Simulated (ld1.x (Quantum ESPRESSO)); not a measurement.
# Thallium: generating and testing a TM potential

Task: generate the file, and judge it by its errors in other configurations, its logarithmic derivatives, its ghosts and its cutoff.

Method: ld1.x (Quantum ESPRESSO) 7.5, PBE, scalar-relativistic.

### Step 1. Starting point

The settings as typed:

* element: thallium (Tl, Z = 81)
* type: norm-conserving Troullier–Martins (Kleinman–Bylander form)
* frozen core: [Kr] 4d10 4f14 5s2
* valence charge: 19
* reference configuration: 5p6 5d10 6s2 6p1
* partial waves: 6s (bound): rc 2.20 bohr; 5p (bound): rc 1.20 bohr; 5d (bound): rc 2.00 bohr
* occupied shells without a wave: 6p
* local potential: all-electron potential smoothed inside 1.50 bohr (lloc = -1)
* core correction: not asked for

An earlier all-electron run gives the scale for the radii.

All-electron outer shells of the reference configuration (PBE, scalar-relativistic, ld1.x):

| shell | level (eV) | outermost node (bohr) | outermost maximum (bohr) |
| --- | --- | --- | --- |
| 5s | -131.00 | 0.46 | 0.80 |
| 4f | -114.03 | – | 0.36 |
| 5p | -76.10 | 0.50 | 0.91 |
| 5d | -15.49 | 0.53 | 1.11 |
| 6s | -9.55 | 1.04 | 2.08 |
| 6p | -2.37 | 1.23 | 2.91 |

### Step 2. Generation

Contents of Tl.in:

```
 &input
   title='Tl', zed=81., rel=1, dft='PBE', iswitch=3,
   config='[Xe] 4f14 5d10 6s2 6p1',
   nld=3, rlderiv=2.40, eminld=-8.0, emaxld=5.0, deld=0.04
 /
 &inputp
   pseudotype=2, tm=.true., lloc=-1, rcloc=1.50,
   nlcc=.false.,
   file_pseudopw='Tl.UPF', file_wfcaegen='ae.wfc', file_wfcncgen='nc.wfc', file_beta='beta', file_chi='chi'
 /
3
6S  1  0   2.00   0.00  2.20  2.20  0.0
5P  2  1   6.00   0.00  1.20  1.20  0.0
5D  3  2  10.00   0.00  2.00  2.00  0.0
 &test
   configts(1)='5p6 5d10 6s2 6p1'
 /
```

On the command line:

```bash
ld1.x < Tl.in > Tl.out
```

The output, Tl.out (without the banner and most projector matrices):

```text
     Program LD1 v.7.5
     --------------------------- All-electron run ----------------------------

     Tl
     scalar relativistic calculation

     atomic number is 81.00
     dft =PBE   lsd =0 sic =0 latt =0  beta=0.20 tr2=1.0E-14
     Exchange-correlation= PBE
                           (   1   4   3   4   0   0   0)
     mesh =1281 r(mesh) = 100.03807 a.u. xmin = -7.00 dx = 0.01250
     1 Ry =  13.60569312 eV, c = 137.03599908

     n l     nl                  e(Ry)          e(Ha)          e(eV)
     1 0     1S 1( 2.00)     -6294.3326     -3147.1663    -85638.7575
     2 0     2S 1( 2.00)     -1120.6766      -560.3383    -15247.5817
     2 1     2P 1( 6.00)      -963.6756      -481.8378    -13111.4741
     3 0     3S 1( 2.00)      -267.4966      -133.7483     -3639.4772
     3 1     3P 1( 6.00)      -222.3208      -111.1604     -3024.8283
     4 0     4S 1( 2.00)       -59.7044       -29.8522      -812.3193
     4 1     4P 1( 6.00)       -44.9000       -22.4500      -610.8951
     3 2     3D 1(10.00)      -175.5770       -87.7885     -2388.8473
     5 0     5S 1( 2.00)        -9.6283        -4.8142      -131.0001
     5 1     5P 1( 6.00)        -5.5930        -2.7965       -76.0966
     4 2     4D 1(10.00)       -27.5636       -13.7818      -375.0225
     4 3     4F 1(14.00)        -8.3807        -4.1904      -114.0254
     5 2     5D 1(10.00)        -1.1382        -0.5691       -15.4857
     6 0     6S 1( 2.00)        -0.7016        -0.3508        -9.5458
     6 1     6P 1( 1.00)        -0.1742        -0.0871        -2.3703

     final scf error:  7.8E-15 reached in  26 iterations

     Etot =  -40491.900530 Ry,  -20245.950265 Ha, -550920.372580 eV

     Ekin =   45624.297902 Ry,   22812.148951 Ha,  620750.196201 eV
     Encl = -101000.877865 Ry,  -50500.438932 Ha,-1374186.949381 eV
     Eh   =   15641.308833 Ry,    7820.654417 Ha,  212810.848030 eV
     Exc  =    -756.629401 Ry,    -378.314700 Ha,  -10294.467431 eV

     normalization and overlap integrals

     s(1S/1S) =  1.000000  <r> =   0.0163  <r2> =    0.0004  r(max) =   0.0100
     s(2S/2S) =  1.000000  <r> =   0.0687  <r2> =    0.0056  r(max) =   0.0582
     s(2P/2P) =  1.000000  <r> =   0.0623  <r2> =    0.0048  r(max) =   0.0482
     s(3S/3S) =  1.000000  <r> =   0.1775  <r2> =    0.0361  r(max) =   0.1642
     s(3P/3P) =  1.000000  <r> =   0.1793  <r2> =    0.0373  r(max) =   0.1642
     s(4S/4S) =  1.000000  <r> =   0.3916  <r2> =    0.1730  r(max) =   0.3699
     s(4P/4P) =  1.000000  <r> =   0.4176  <r2> =    0.1981  r(max) =   0.3889
     s(3D/3D) =  1.000000  <r> =   0.1624  <r2> =    0.0309  r(max) =   0.1327
     s(5S/5S) =  1.000000  <r> =   0.8770  <r2> =    0.8622  r(max) =   0.8030
     s(5P/5P) =  1.000000  <r> =   1.0076  <r2> =    1.1466  r(max) =   0.9099
     s(4D/4D) =  1.000000  <r> =   0.4398  <r2> =    0.2233  r(max) =   0.3938
     s(4F/4F) =  1.000000  <r> =   0.4677  <r2> =    0.2629  r(max) =   0.3563
     s(5D/5D) =  1.000000  <r> =   1.3903  <r2> =    2.2762  r(max) =   1.1113
     s(6S/6S) =  1.000000  <r> =   2.4783  <r2> =    7.0215  r(max) =   2.0762
     s(6P/6P) =  1.000000  <r> =   3.8559  <r2> =   17.6756  r(max) =   2.9097

     ------------------------ End of All-electron run ------------------------

     --------------------- Generating NC pseudopotential ---------------------

      Generating local potential from pseudized AE potential:
      Matching radius rcloc =   1.5000

      Local pseudo, rcloc= 1.500 Estimated cut-off energy=    11.28 Ry

      Wfc   6S  rcut= 2.183  Using Troullier-Martins method

      Wfc   5P  rcut= 1.198  Using Troullier-Martins method

      Wfc   5D  rcut= 2.025  Using Troullier-Martins method

     ------------------- End of pseudopotential generation -------------------

     [... the all-electron block is printed once more ...]


     Computing logarithmic derivative in   2.39725
     Computing logarithmic derivative in   2.39725
     Computing the partial wave expansion
     R is outside the sphere for l=    0 j= 0.00
     R is outside the sphere for l=    1 j= 0.00
     R is outside the sphere for l=    2 j= 0.00

     ---------------------- Testing the pseudopotential ----------------------

     Tl
     scalar relativistic calculation

     atomic number is 81.00   valence charge is 19.00
     dft =PBE   lsd =0 sic =0 latt =0  beta=0.20 tr2=1.0E-14
     mesh =1281 r(mesh) = 100.03807 xmin = -7.00 dx = 0.01250

     n l     nl             e AE (Ry)        e PS (Ry)    De AE-PS (Ry)
     2 1     5P   1( 6.00)       -5.59299       -5.59306        0.00007
     3 2     5D   1(10.00)       -1.13818       -1.13818        0.00000
     1 0     6S   1( 2.00)       -0.70160       -0.70161        0.00000
     3 1     6P   1( 1.00)       -0.17421       -0.16613       -0.00809  !

     eps = 9.6E-15  iter = 47

     Etot =  -40491.900530 Ry,  -20245.950265 Ha, -550920.372580 eV
     Etotps =  -264.713026 Ry,    -132.356513 Ha,   -3601.604203 eV

     Ekin =      97.388205 Ry,      48.694103 Ha,    1325.034033 eV
     Encl =    -567.602459 Ry,    -283.801229 Ha,   -7722.624870 eV
     Ehrt =     225.709887 Ry,     112.854944 Ha,    3070.939464 eV
     Ecxc =     -24.881752 Ry,     -12.440876 Ha,    -338.533480 eV
     Epseu=       4.673092 Ry,       2.336546 Ha,      63.580650 eV

     ---------------------- End of pseudopotential test ----------------------
```

Wall time 2.5 s (1 thread, shared host). (Generation and the later configuration tests together.)

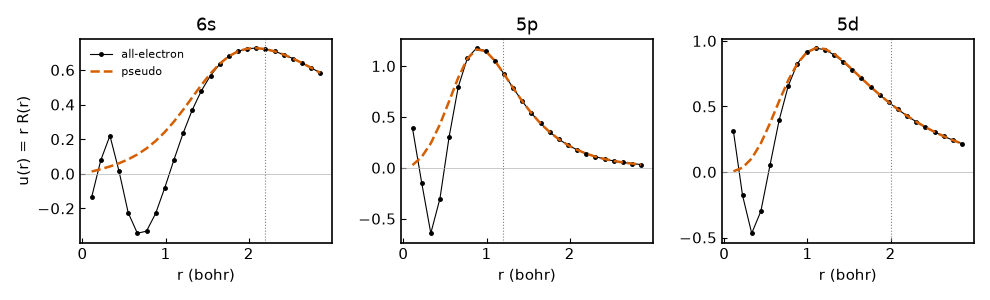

Bound waves of the atom and their pseudo partners (6s, 5p, 5d), with the matching radii dotted. The curves join 26 sampled radii, too few to resolve the innermost nodes.

### Step 3. Configuration tests

Contents of Tl.test.in:

```
 &input
   title='Tl', zed=81., rel=1, dft='PBE', iswitch=2,
   config='[Xe] 4f14 5d10 6s2 6p1'
 /
 &test
   file_pseudo='Tl.UPF', nconf=8,
   configts(1)='5p6 5d10 6s2 6p1',
   configts(2)='5p6 5d10 6s2 6p0',
   configts(3)='5p6 5d10 6s1 6p0',
   configts(4)='5p6 5d10 6s0 6p0',
   configts(5)='5p6 5d10 6s2 6p1.3',
   configts(6)='5p6 5d10 6s1 6p1',
   configts(7)='5p6 5d9 6s0 6p0',
   configts(8)='5p5 5d10 6s2 6p1'
 /
```

On the command line:

```bash
ld1.x < Tl.test.in > Tl.test.out
```

Tl.test.out, the pseudopotential blocks, each with the warnings that came before it:

```text
     Warning: convergence not achieved
     ---------------------- Testing the pseudopotential ----------------------

     Tl
     scalar relativistic calculation

     atomic number is 81.00   valence charge is 19.00
     dft =PBE   lsd =0 sic =0 latt =0  beta=0.20 tr2=1.0E-14
     mesh =1281 r(mesh) = 100.03807 xmin = -7.00 dx = 0.01250

     n l     nl             e AE (Ry)        e PS (Ry)    De AE-PS (Ry)
     2 1     5P   1( 6.00)       -5.59299       -5.59306        0.00007
     3 2     5D   1(10.00)       -1.13818       -1.13818        0.00000
     1 0     6S   1( 2.00)       -0.70160       -0.70161        0.00000
     3 1     6P   1( 1.00)       -0.17421       -0.16613       -0.00809  !

     eps = 8.7E-13  iter =201

     Etot =  -40491.900530 Ry,  -20245.950265 Ha, -550920.372581 eV
     Etotps =  -264.713026 Ry,    -132.356513 Ha,   -3601.604203 eV

     Ekin =      97.388205 Ry,      48.694103 Ha,    1325.034033 eV
     Encl =    -567.602459 Ry,    -283.801229 Ha,   -7722.624870 eV
     Ehrt =     225.709887 Ry,     112.854944 Ha,    3070.939464 eV
     Ecxc =     -24.881752 Ry,     -12.440876 Ha,    -338.533480 eV
     Epseu=       4.673092 Ry,       2.336546 Ha,      63.580650 eV

     ---------------------- End of pseudopotential test ----------------------

     Warning: convergence not achieved
     ---------------------- Testing the pseudopotential ----------------------

     Tl
     scalar relativistic calculation

     atomic number is 81.00   valence charge is 19.00
     dft =PBE   lsd =0 sic =0 latt =0  beta=0.20 tr2=1.0E-14
     mesh =1281 r(mesh) = 100.03807 xmin = -7.00 dx = 0.01250

     n l     nl             e AE (Ry)        e PS (Ry)    De AE-PS (Ry)
     2 1     5P   1( 6.00)       -6.12892       -6.11946       -0.00947  !
     3 2     5D   1(10.00)       -1.67244       -1.66296       -0.00948  !
     1 0     6S   1( 2.00)       -1.19866       -1.19139       -0.00727  !
     3 1     6P   1( 0.00)       -0.60196       -0.58442       -0.01755  !

     eps = 9.5E-13  iter =201

     Etot =  -40491.520765 Ry,  -20245.760383 Ha, -550915.205618 eV
     Etotps =  -264.345814 Ry,    -132.172907 Ha,   -3596.608022 eV
     dEtot_ae =       0.379765 Ry
     dEtot_ps =       0.367213 Ry,   Delta E=       0.012552 Ry

     Ekin =      97.020977 Ry,      48.510488 Ha,    1320.037638 eV
     Encl =    -557.609061 Ry,    -278.804530 Ha,   -7586.657760 eV
     Ehrt =     216.027183 Ry,     108.013591 Ha,    2939.199553 eV
     Ecxc =     -24.565383 Ry,     -12.282691 Ha,    -334.229061 eV
     Epseu=       4.780470 Ry,       2.390235 Ha,      65.041609 eV

     ---------------------- End of pseudopotential test ----------------------

     Warning: convergence not achieved
     ---------------------- Testing the pseudopotential ----------------------

     Tl
     scalar relativistic calculation

     atomic number is 81.00   valence charge is 19.00
     dft =PBE   lsd =0 sic =0 latt =0  beta=0.20 tr2=1.0E-14
     mesh =1281 r(mesh) = 100.03807 xmin = -7.00 dx = 0.01250

     n l     nl             e AE (Ry)        e PS (Ry)    De AE-PS (Ry)
     2 1     5P   1( 6.00)       -6.90921       -6.89189       -0.01732  !
     3 2     5D   1(10.00)       -2.43702       -2.42400       -0.01303  !
     1 0     6S   1( 1.00)       -1.86485       -1.85786       -0.00699  !
     3 1     6P   1( 0.00)       -1.17805       -1.15371       -0.02434  !

     eps = 1.6E-10  iter =201

     Etot =  -40489.993497 Ry,  -20244.996748 Ha, -550894.426070 eV
     Etotps =  -262.825210 Ry,    -131.412605 Ha,   -3575.919152 eV
     dEtot_ae =       1.907033 Ry
     dEtot_ps =       1.887816 Ry,   Delta E=       0.019217 Ry

     Ekin =      97.650461 Ry,      48.825230 Ha,    1328.602202 eV
     Encl =    -543.128985 Ry,    -271.564493 Ha,   -7389.646297 eV
     Ehrt =     202.601049 Ry,     101.300525 Ha,    2756.527705 eV
     Ecxc =     -23.984010 Ry,     -11.992005 Ha,    -326.319083 eV
     Epseu=       4.036275 Ry,       2.018138 Ha,      54.916321 eV

     ---------------------- End of pseudopotential test ----------------------

     ---------------------- Testing the pseudopotential ----------------------

     Tl
     scalar relativistic calculation

     atomic number is 81.00   valence charge is 19.00
     dft =PBE   lsd =0 sic =0 latt =0  beta=0.20 tr2=1.0E-14
     mesh =1281 r(mesh) = 100.03807 xmin = -7.00 dx = 0.01250

     n l     nl             e AE (Ry)        e PS (Ry)    De AE-PS (Ry)
     2 1     5P   1( 6.00)       -7.75114       -7.72571       -0.02542  !
     3 2     5D   1(10.00)       -3.25725       -3.24110       -0.01616  !
     1 0     6S   1( 0.00)       -2.57367       -2.56821       -0.00546  !
     3 1     6P   1( 0.00)       -1.80271       -1.77140       -0.03131  !

     eps = 7.0E-15  iter =  8

     Etot =  -40487.778213 Ry,  -20243.889107 Ha, -550864.285603 eV
     Etotps =  -260.615480 Ry,    -130.307740 Ha,   -3545.854250 eV
     dEtot_ae =       4.122317 Ry
     dEtot_ps =       4.097546 Ry,   Delta E=       0.024771 Ry

     Ekin =      98.328284 Ry,      49.164142 Ha,    1337.824460 eV
     Encl =    -527.477728 Ry,    -263.738864 Ha,   -7176.700100 eV
     Ehrt =     188.883606 Ry,      94.441803 Ha,    2569.892384 eV
     Ecxc =     -23.370956 Ry,     -11.685478 Ha,    -317.978054 eV
     Epseu=       3.021313 Ry,       1.510657 Ha,      41.107059 eV

     ---------------------- End of pseudopotential test ----------------------

     ---------------------- Testing the pseudopotential ----------------------

     Tl
     scalar relativistic calculation

     atomic number is 81.00   valence charge is 19.00
     dft =PBE   lsd =0 sic =0 latt =0  beta=0.20 tr2=1.0E-14
     mesh =1281 r(mesh) = 100.03807 xmin = -7.00 dx = 0.01250

     n l     nl             e AE (Ry)        e PS (Ry)    De AE-PS (Ry)
     2 1     5P   1( 6.00)       -5.46554       -5.46874        0.00320
     3 2     5D   1(10.00)       -1.01069       -1.01386        0.00317
     1 0     6S   1( 2.00)       -0.57967       -0.58234        0.00267
     3 1     6P   1( 1.30)       -0.07037       -0.06518       -0.00519  !

     eps = 6.6E-15  iter = 60

     Etot =  -40491.936806 Ry,  -20245.968403 Ha, -550920.866143 eV
     Etotps =  -264.747319 Ry,    -132.373659 Ha,   -3602.070776 eV
     dEtot_ae =      -0.036276 Ry
     dEtot_ps =      -0.034292 Ry,   Delta E=      -0.001984 Ry

     Ekin =      97.442447 Ry,      48.721223 Ha,    1325.772030 eV
     Encl =    -569.963512 Ry,    -284.981756 Ha,   -7754.748636 eV
     Ehrt =     228.075161 Ry,     114.037580 Ha,    3103.120646 eV
     Ecxc =     -24.953526 Ry,     -12.476763 Ha,    -339.510014 eV
     Epseu=       4.652111 Ry,       2.326056 Ha,      63.295198 eV

     ---------------------- End of pseudopotential test ----------------------

     ---------------------- Testing the pseudopotential ----------------------

     Tl
     scalar relativistic calculation

     atomic number is 81.00   valence charge is 19.00
     dft =PBE   lsd =0 sic =0 latt =0  beta=0.20 tr2=1.0E-14
     mesh =1281 r(mesh) = 100.03807 xmin = -7.00 dx = 0.01250

     n l     nl             e AE (Ry)        e PS (Ry)    De AE-PS (Ry)
     2 1     5P   1( 6.00)       -6.27133       -6.26412       -0.00721  !
     3 2     5D   1(10.00)       -1.80546       -1.80188       -0.00358
     1 0     6S   1( 1.00)       -1.29043       -1.28980       -0.00063
     3 1     6P   1( 1.00)       -0.66987       -0.65501       -0.01486  !

     eps = 4.9E-15  iter = 61

     Etot =  -40490.912387 Ry,  -20245.456194 Ha, -550906.928209 eV
     Etotps =  -263.725114 Ry,    -131.862557 Ha,   -3588.162971 eV
     dEtot_ae =       0.988143 Ry
     dEtot_ps =       0.987912 Ry,   Delta E=       0.000231 Ry

     Ekin =      98.177200 Ry,      49.088600 Ha,    1335.768849 eV
     Encl =    -555.045166 Ry,    -277.522583 Ha,   -7551.774192 eV
     Ehrt =     213.518742 Ry,     106.759371 Ha,    2905.070479 eV
     Ecxc =     -24.370562 Ry,     -12.185281 Ha,    -331.578394 eV
     Epseu=       3.994672 Ry,       1.997336 Ha,      54.350287 eV

     ---------------------- End of pseudopotential test ----------------------

     ---------------------- Testing the pseudopotential ----------------------

     Tl
     scalar relativistic calculation

     atomic number is 81.00   valence charge is 19.00
     dft =PBE   lsd =0 sic =0 latt =0  beta=0.20 tr2=1.0E-14
     mesh =1281 r(mesh) = 100.03807 xmin = -7.00 dx = 0.01250

     n l     nl             e AE (Ry)        e PS (Ry)    De AE-PS (Ry)
     2 1     5P   1( 6.00)       -8.94726       -8.92390       -0.02336  !
     3 2     5D   1( 9.00)       -4.36961       -4.35271       -0.01690  !
     1 0     6S   1( 0.00)       -3.44713       -3.43933       -0.00780  !
     3 1     6P   1( 0.00)       -2.56479       -2.52115       -0.04363  !

     eps = 1.1E-15  iter =  9

     Etot =  -40483.971824 Ry,  -20241.985912 Ha, -550812.497041 eV
     Etotps =  -256.824512 Ry,    -128.412256 Ha,   -3494.275499 eV
     dEtot_ae =       7.928706 Ry
     dEtot_ps =       7.888514 Ry,   Delta E=       0.040192 Ry

     Ekin =      95.260963 Ry,      47.630481 Ha,    1296.091425 eV
     Encl =    -503.794968 Ry,    -251.897484 Ha,   -6854.479729 eV
     Ehrt =     170.756270 Ry,      85.378135 Ha,    2323.257414 eV
     Ecxc =     -22.135661 Ry,     -11.067831 Ha,    -301.171015 eV
     Epseu=       3.088884 Ry,       1.544442 Ha,      42.026405 eV

     ---------------------- End of pseudopotential test ----------------------

     Warning: convergence not achieved
     ---------------------- Testing the pseudopotential ----------------------

     Tl
     scalar relativistic calculation

     atomic number is 81.00   valence charge is 19.00
     dft =PBE   lsd =0 sic =0 latt =0  beta=0.20 tr2=1.0E-14
     mesh =1281 r(mesh) = 100.03807 xmin = -7.00 dx = 0.01250

     n l     nl             e AE (Ry)        e PS (Ry)    De AE-PS (Ry)
     2 1     5P   1( 5.00)       -6.64569       -6.65929        0.01360  !
     3 2     5D   1(10.00)       -2.08022       -2.08445        0.00423
     1 0     6S   1( 2.00)       -1.39169       -1.38374       -0.00795  !
     3 1     6P   1( 1.00)       -0.72082       -0.70292       -0.01790  !

     eps = 7.3E-09  iter =201

     Etot =  -40485.801917 Ry,  -20242.900958 Ha, -550837.396719 eV
     Etotps =  -258.600716 Ry,    -129.300358 Ha,   -3518.441977 eV
     dEtot_ae =       6.098613 Ry
     dEtot_ps =       6.112311 Ry,   Delta E=      -0.013698 Ry

     Ekin =      97.244242 Ry,      48.622121 Ha,    1323.075320 eV
     Encl =    -545.222884 Ry,    -272.611442 Ha,   -7418.135238 eV
     Ehrt =     208.143673 Ry,     104.071837 Ha,    2831.938947 eV
     Ecxc =     -23.738741 Ry,     -11.869371 Ha,    -322.982026 eV
     Epseu=       4.972993 Ry,       2.486497 Ha,      67.661022 eV

     ---------------------- End of pseudopotential test ----------------------
```

The tests as a table, with energies relative to 5p6 5d10 6s2 6p1. A star marks tests that logged a warning.

```tsv
valence configuration	charge	ΔE all-electron (eV)	error AE − PS (meV)
5p6 5d10 6s2 6p0 *	+1	5.167	+171
5p6 5d10 6s1 6p0 *	+2	25.947	+261
5p6 5d10 6s0 6p0	+3	56.087	+337
5p6 5d10 6s2 6p1.3	-0.3	-0.494	-27
5p6 5d10 6s1 6p1	+1	13.444	+3.1
5p6 5d9 6s0 6p0	+4	107.876	+547
5p5 5d10 6s2 6p1 *	+1	82.976	-186
```

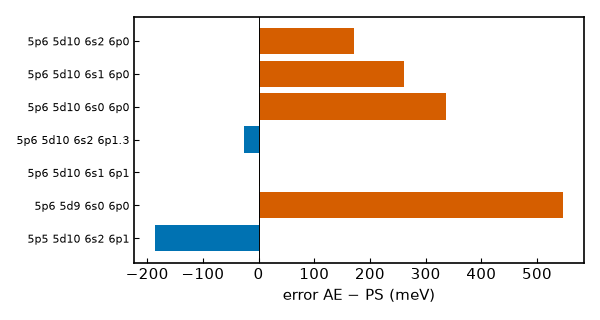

Error of the potential in each test configuration.

### Step 4. Does it scatter like the atom?

Taken from the files of the generation run. The phase is arctan(r·u′/u) with u = r·R, unwrapped, with energies in Ry. A pole is an energy at which the radial function vanishes at the test radius. The pseudo phase is shifted by a multiple of π to meet the all-electron one at the reference energy. Levels narrower than the energy grid can be missing from the poles. The last column is the largest difference on the grid between −1 and +1 Ry.

```tsv
channel	radius (bohr)	reference (Ry)	poles AE	poles PS	window around the reference with phases within 0.05 rad (Ry)	largest difference near zero (rad)
s	2.40	-0.70	1.60	1.46	below 2.8	0.009
p	2.40	-5.59	-5.55, 3.66	-5.55, 3.95	below -0.2	0.117
d	2.40	-1.14	-0.80	-0.80	below 2.3	0.004
```

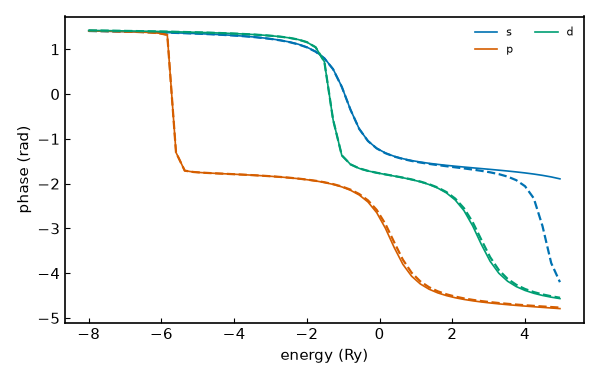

All-electron (solid) and pseudo (dashed) phases against energy.

### Step 5. Plane-wave convergence, by spherical Bessel functions

A separate test, outside the generator: the pseudo-atom's Hamiltonian at the reference potential is diagonalised in spherical Bessel functions j_l(qr) that vanish at 20 bohr, with q² up to the cutoff.

All-electron valence levels (Ry): 6s -0.7016, 5p -5.5930, 6p -0.1742, 5d -1.1382. The lowest levels of each channel (Ry) by cutoff; the last column sums, over occupied levels, occupation times the distance from the level at 400 Ry. A positive value at high cutoff is not a bound level.

```tsv
cutoff (Ry)	s #1	s #2	p #1	p #2	d #1	f #1	Σ f·Δε (mRy)
8	-2.0394	-0.6898	-3.4053	-0.0699	-0.0670	0.0968	23958.3
21	-8.5256	-0.6996	-5.3673	-0.1468	-0.8487	0.0968	4272.0
45	-9.8065	-0.7015	-5.4952	-0.1573	-1.1367	0.0968	610.8
80	-9.8485	-0.7016	-5.5874	-0.1657	-1.1381	0.0968	34.7
140	-9.8490	-0.7016	-5.5923	-0.1661	-1.1381	0.0968	4.8
200	-9.8490	-0.7016	-5.5929	-0.1661	-1.1381	0.0968	0.8
260	-9.8490	-0.7016	-5.5930	-0.1661	-1.1381	0.0968	0.1
400	-9.8490	-0.7016	-5.5930	-0.1661	-1.1381	0.0968	0.0
```

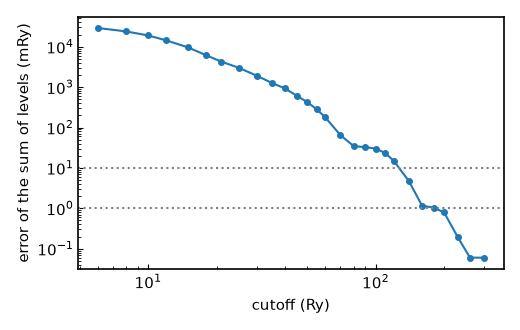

Occupation-weighted error of the valence levels against the cutoff; the dotted lines mark 10 and 1 mRy.

The sum stays within 10 mRy from 140 Ry and within 1 mRy from 200 Ry. The sum leaves out empty levels, which can need more. Ghost test: ghost state, bound below the all-electron valence or empty levels of the same l: s at -134.0 eV.

### Step 6. What came out

| quantity | value |
| --- | --- |
| cutoffs for 10 and 1 mRy, occupied levels | 140 Ry and 200 Ry |
| bound ghosts | s at -134.00 eV |
| largest miss of a reference level | 110 meV (6p) |
| largest test error (AE − PS) | +547 meV, for 5p6 5d9 6s0 6p0 |
| largest phase difference near zero energy, channels read | 0.117 rad |

**Reading.** It has a bound ghost (s), a state that the atom doesn't have, and that rules the file out. Close by lies the frozen 5s level (-131.0 eV). Already in the reference configuration the 6p level is off by 110 meV; it has no partial wave or projector of its own. By total energies transferability is poor: the largest error is 547 meV on 107.9 eV, for 5p6 5d9 6s0 6p0. That test lies far up in energy; among those under 40 eV, nearer to bonding, the largest error is 261 meV. It counts as very hard, with 140 Ry needed at the looser tolerance. The slowest occupied level is 5p: taken alone it needs 140 Ry to come within 1 mRy, against 70 Ry for 6p. Of the channels read, p scatters worst near zero energy, by up to 0.12 rad. All of this concerns the isolated atom, not yet a solid.
